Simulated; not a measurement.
**BBrH2: interaction energy of a dimer with the counterpoise correction, by script**

How strongly do two molecules of BBrH2 bind, and how much of that is basis error? Wanted for BBrH2: the interaction energy of a dimer with the counterpoise correction.

Program: the Python package of the program. Level of theory: Hartree-Fock/def2-SVP. These are calculated values, not measurements.

**1. The system**

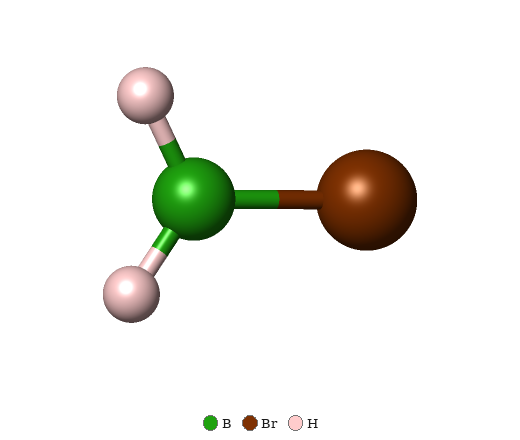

The starting structure, viewed from a chosen angle; boron green, bromine brown, hydrogen pink.

The script holds or builds the structure itself.

**2. The script**

Input file dimer_bbrh2.py:

```python
# -*- coding: utf-8 -*-
"""Binding of a BBrH2 dimer at a trial geometry."""

import dft

FIRST = [
    ("B", (-0.1513, 0.0049, -0.0783)),
    ("Br", (1.5339, -0.3404, 0.8197)),
    ("H", (-1.1937, -0.5805, 0.1643)),
    ("H", (-0.189, 0.9161, -0.9056)),
]
SECOND = [
    ("B", (-1.6979, 3.0786, -1.8166)),
    ("Br", (-2.7846, 2.0789, -0.5575)),
    ("H", (-1.8017, 4.2776, -2.0159)),
    ("H", (-0.8025, 2.4778, -2.4112)),
]

def energy(atoms, ghosts=()):
    molecule = dft.Crystal.molecule()
    for symbol, xyz in atoms:
        molecule = molecule.atom(symbol, xyz)
    calc = (
        molecule.calculation()
        .basis(gaussian="def2-SVP")
        .functional("hf")
    )
    deck = calc.input()
    if ghosts:
        deck = deck.set(dft.key.basis.gaussian.ghost_atoms, [{"symbol": s, "position_ang": list(xyz)} for s, xyz in ghosts])
    return dft.Session.from_dict(deck).plan().execute().report["free_energy_ev"]


def main():
    # monomers in their own basis and in the basis of the dimer
    both = energy(FIRST + SECOND)
    alone = energy(FIRST) + energy(SECOND)
    ghosted = energy(FIRST, SECOND) + energy(SECOND, FIRST)
    print(f"dimer {both:.6f} eV")
    print(f"interaction, uncorrected   {96.485332 * (both - alone):8.3f} kJ/mol")
    print(f"interaction, counterpoise  {96.485332 * (both - ghosted):8.3f} kJ/mol")
    print(f"basis-set superposition    {96.485332 * (alone - ghosted):8.3f} kJ/mol")


if __name__ == "__main__":
    main()
```

**3. Running it**

Started as:

```console
$ python dimer_bbrh2.py
```

What it wrote:

```text
dimer -141387.060749 eV
interaction, uncorrected     17.194 kJ/mol
interaction, counterpoise    18.959 kJ/mol
basis-set superposition       1.765 kJ/mol
```

It took 4 s on 1 thread of Arm Neoverse V2, shared host; peak memory 0.29 GiB.

**4. The engine's runs**

One row for each of the 5 runs:

```csv
run,system,ghost atoms,energy (eV),SCF cycles,CPU time (s)
1,B2Br2H4,not set,-141387.0607,12,1.7
2,BBrH2,not set,-70693.6195,12,0.28
3,BBrH2,not set,-70693.6194,12,0.29
4,BBrH2,a list of 4,-70693.6218,10,0.66
5,BBrH2,a list of 4,-70693.6355,10,0.71
```

Totals carry meaning only in balanced differences at one level of theory.

**5. Summary of results**

| quantity | value |
| --- | --- |
| interaction energy, uncorrected | 17.194 kJ/mol |
| interaction energy, counterpoise | 18.959 kJ/mol |
| runs compared | 5 |

The pair is unbound at this geometry and level. Uncorrected it is 17.194 kJ/mol, with the counterpoise correction 18.959 kJ/mol; the difference, 1.77 kJ/mol, is the superposition error. The pose is repulsive. Caveats:
- The dimer is a generated trial pose of unrelaxed monomers, not a minimum, so the figure is no binding energy, and the basis set is small.
- This level lacks the dispersion part of the attraction (electrostatics and induction are there), which can decide the sign where the interaction is weak.
